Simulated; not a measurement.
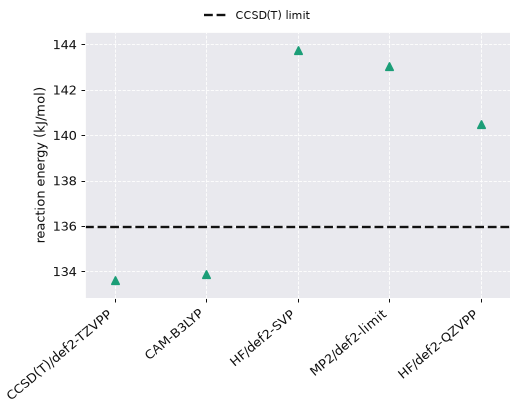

Electronic reaction energy of CH₅GeIO (C[O][GeH2][I]) + CH₄ (C) → CH₆GeO (C[O][GeH3]) + CH₃I (CI) (SMILES in brackets) at several levels (functionals in def2-TZVPP unless a basis is named), isolated molecules at PBE0-D4 triple-zeta geometries, minima by their frequencies, no zero-point or thermal terms. The line is frozen-core CCSD(T) at the basis limit (MP2 extrapolated from triple and quadruple zeta, plus CCSD(T) less MP2 in a smaller set). The distance of CCSD(T)/def2-TZVPP and HF/def2-SVP to the limit includes basis error. Core potentials past Kr.

### Which level comes closest to the line (CCSD(T) limit), and which misses most?

Closest CAM-B3LYP (133.9 kJ/mol), against 136.0 kJ/mol; farthest HF/def2-SVP (143.7 kJ/mol).

### Give the values.

| level | kJ/mol | less CCSD(T) limit |
| --- | --- | --- |
| CCSD(T)/def2-TZVPP | 133.6 | −2.3 |
| CAM-B3LYP | 133.9 | −2.1 |
| HF/def2-SVP | 143.7 | 7.8 |
| MP2/def2-limit | 143.1 | 7.1 |
| HF/def2-QZVPP | 140.5 | 4.5 |
| CCSD(T) limit | 136.0 | 0.0 |

Caveats: no scalar relativity up to krypton; outer-core shells are correlated without core-valence functions, which makes the correlated values less sure; spin-orbit coupling is left out, and with I it can shift these values; one conformer of each flexible molecule.
